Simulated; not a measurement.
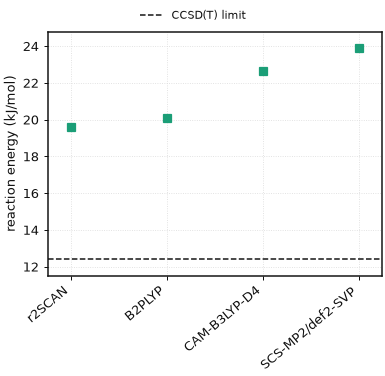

Electronic reaction energy of CH₃Cl₃Si (C[Si](Cl)(Cl)Cl) + HI (I) → CH₃Cl₂ISi (C[Si](Cl)(Cl)I) + HCl (Cl) (SMILES in brackets) at several levels (functionals in def2-TZVPP unless a basis is named), isolated molecules at PBE0-D4 triple-zeta geometries, minima by their frequencies, no zero-point or thermal terms. The line is frozen-core CCSD(T) at the basis limit (MP2 extrapolated from triple and quadruple zeta, plus CCSD(T) less MP2 in a smaller set). B2PLYP holds a correlation term that converges slowly with the basis, so part of the distance to the limit is basis error. No dispersion term is added to r2SCAN and B2PLYP. The distance of SCS-MP2/def2-SVP to the limit includes basis error. Core potentials past Kr. The limit lies 6.5 kJ/mol from CCSD(T)/def2-TZVPP, so the line itself is uncertain by a part of that.

### What do zero-point energy and temperature add?

Zero-point change 1.8 kJ/mol; at 298.15 K and 1 bar the CCSD(T) limit plus thermal terms gives an enthalpy of reaction of 15.3 and a free energy of 12.3 kJ/mol (harmonic PBE0-D4 modes, ideal gas).

### Which level comes closest to the line (CCSD(T) limit), and which misses most?

Closest r2SCAN (19.6 kJ/mol), against 12.4 kJ/mol; farthest SCS-MP2/def2-SVP (23.9 kJ/mol).

Note: outer-core shells are correlated without core-valence functions, which makes the correlated values less sure; spin-orbit coupling is left out, and with I it can shift these values.
